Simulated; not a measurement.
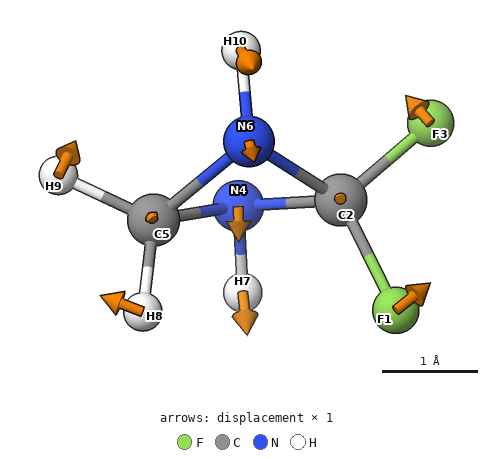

A relaxation of C2H4F2N2 (coarse preliminary run). The starting structure is drawn; orange arrows show the displacements, at their true length. The two geometries are superimposed by the best rigid fit.

The picture is a ball-and-stick view, seen at a tilt.

The start comes from a force field.

Method: RKS PBE-D4/def2-SVP. Settings: force threshold 0.03 eV/Å; at most 200 steps.

> What did the optimiser do to the structure, and how much energy did it gain?

After 7 geometry steps the energy has fallen by 25.1 kcal/mol. Largest force component: 4.8 eV/Å at the start, 0.023 eV/Å at the end. H10 moves most after the best rigid fit: 0.66 Å. By element the largest moves are H 0.66 Å, F 0.51 Å, N 0.39 Å, C 0.12 Å. Among the contacts that change: C2–F3 1.317 → 1.371 Å, C5–H8 1.070 → 1.114 Å, N6–H10 0.994 → 1.026 Å, C2–N6 1.466 → 1.434 Å. Bond angles that change, for instance: C5–N4–H7 109.0° → 118.5°, N4–C2–N6 84.7° → 93.2°, C2–N6–H10 107.4° → 115.8°. Among other motions, torsion angles change about C5–N6 by about 35°, C2–N6 by about 35°, N4–C5 by about 25°.

Timing: a run of the calculation behind this (10 atoms in its input) took 10 s on 4 threads of Arm Neoverse V1. Launch command: `dft run in.yaml --threads 4 --pin off --events-out ev --progress --plain --max-ram 10444MiB`. The host was shared, so the time is rough. The program was a development build.
